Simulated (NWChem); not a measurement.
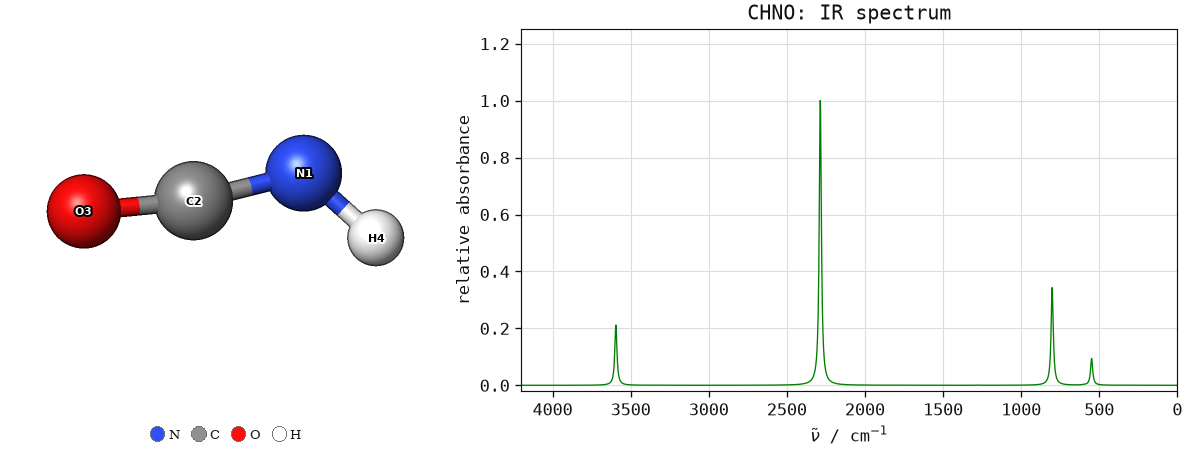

Infrared spectrum of CHNO, SMILES N=C=O. Unscaled harmonic wavenumbers and double-harmonic intensities, PBE/DGauss-DZVP in NWChem, at a geometry relaxed at this level, isolated molecule. Lorentzian lines of 16 cm⁻¹ full width. Close modes add up in the curve.

Question: Which lines are the most intense?

Answer: 2285.8 cm⁻¹ (619.0 km/mol), 801.2 cm⁻¹ (214.5 km/mol) and 3594.6 cm⁻¹ (130.3 km/mol).

Question: List the modes.

Answer:
```tsv
cm⁻¹	km/mol
548.8	58.3
596.7	0.6
801.2	214.5
1286.2	0.3
2285.8	619.0
3594.6	130.3
```

Note: double-zeta basis.

Run time: the NWChem run behind this (4 atoms in its input) took 82 s (wall time) on one thread of Intel Xeon Platinum 8259CL (Skylake/Cascade Lake). The host was shared with other jobs, which can slow a run.
